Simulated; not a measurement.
# HfSi₅ (triplet): what the fields show

Input file:

```
crystal:
  periodic: [false, false, false]
  atoms:
    - {symbol: Hf, position_ang: [1.965669, 0.153296, 0.553924]}
    - {symbol: Si, position_ang: [-0.278666, 1.212131, -0.519399]}
    - {symbol: Si, position_ang: [0.981503, -0.295379, -1.862129]}
    - {symbol: Si, position_ang: [-0.305537, 0.296810, 1.757945]}
    - {symbol: Si, position_ang: [-2.157939, -0.036948, 0.147048]}
    - {symbol: Si, position_ang: [-0.205030, -1.329911, -0.077390]}
basis:
  gaussian: {orbitals: def2-TZVP, initial_orbitals: start.molden}
magnetization: {spin_polarized: true, initial_magnetization: 2}
hamiltonian: {xc: pbe0, dispersion: d4}
scf: {omitted_lower_state_checks: [starts]}
output: {orbitals: {seedname: orbitals}}
```

Command:

```sh
dft run in.yaml --threads 4 --pin off --events-out ev --progress --plain --max-ram 4787MiB
```

Geometry: PBE0-D4/def2-SVP; core potentials replace the inner electrons of Hf.

All numbers below come from UKS PBE0-D4/def2-TZVP.

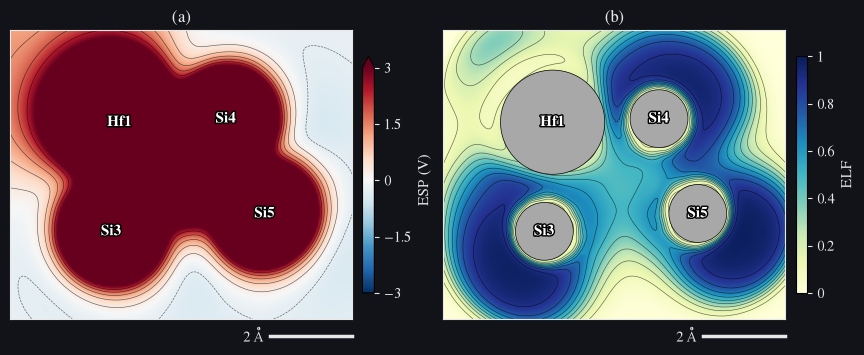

Figure 1. (a) electrostatic potential; (b) ELF on the plane of atoms Si3, Hf1 and Si4. Grey discs cover the atomic cores in the ELF map.

Question: What do the fields say about this system?

Answer:
- Atoms in the plane: Hf and Si.
- Hf–Si (2.57 Å): the ELF peaks at about 0.70 in the valence shell of Si, 1.1 Å from its nucleus, and is about 0.50 at the midpoint.
- Si–Si (2.48 Å): the ELF peaks at about 0.75 between the atoms.
- Hf–Si (2.65 Å): the ELF peaks at about 0.70 in the valence shell of Si, 1.1 Å from its nucleus, and is about 0.45 at the midpoint.
- The ELF also peaks beside Si5, away from the bonds: non-bonding electrons, paired or unpaired.
- In this plane, outside the dense part of the molecule, the potential is most negative (−0.5 V) near Hf1.

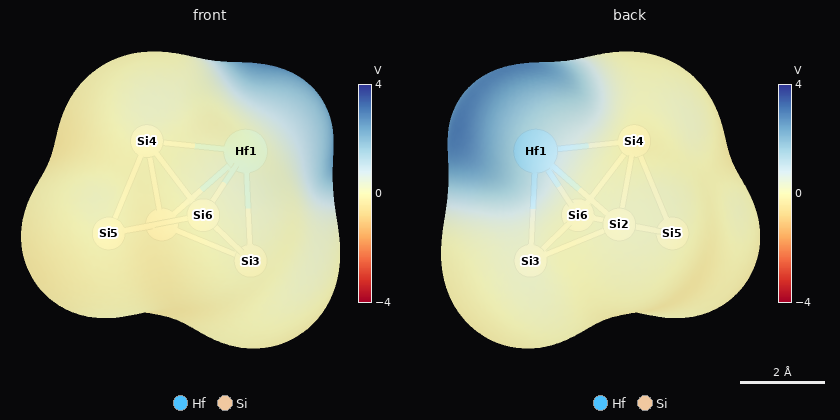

Figure 2. The molecular electrostatic potential painted on the density surface at 0.002 e/bohr³, seen from the front and from behind; the colour scale runs from red (negative) to blue (positive).

Question: Which sites attract a positive test charge, and which a negative one?

Answer: A positive charge is drawn to the negative regions and a negative charge to the positive ones. The most negative region (about −0.4 V) lies over Si2, the most positive (about +3.0 V) over Hf1.

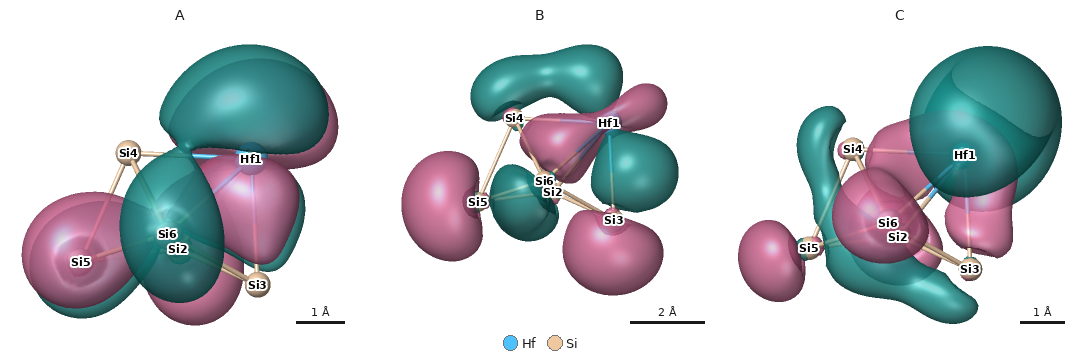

Figure 3. Three frontier orbitals at ±0.06 Å⁻³ᐟ² (teal and pink are the two phases), in no order.

Question: Order the three orbitals by energy and name them. All are α orbitals.

Answer: B is the HOMO−1 (α) (−5.95 eV). It lies mainly on Hf1 (about 30 %), Si3 (about 25 %), Si5 (about 20 %), Si4 (about 10 %), Si2 (about 5 %) and Si6 (about 5 %). C is the HOMO (α) (−4.90 eV). It lies mainly on Hf1 (about 65 %), Si2 (about 10 %), Si6 (about 10 %) and Si5 (about 10 %). A is the LUMO (α) (−2.77 eV). It lies mainly on Hf1 (about 55 %), Si2 (about 10 %), Si6 (about 10 %) and Si5 (about 10 %).

Question: What is the gap between the highest occupied and lowest empty α orbitals?

Answer: 2.13 eV between the orbital energies.

Timing: the PBE0-D4/def2-TZVP single point behind this (6 atoms in its input) took 18 s (wall time) on 4 threads of Arm Neoverse V2. The host was shared, so the time is rough. The program was a development build.
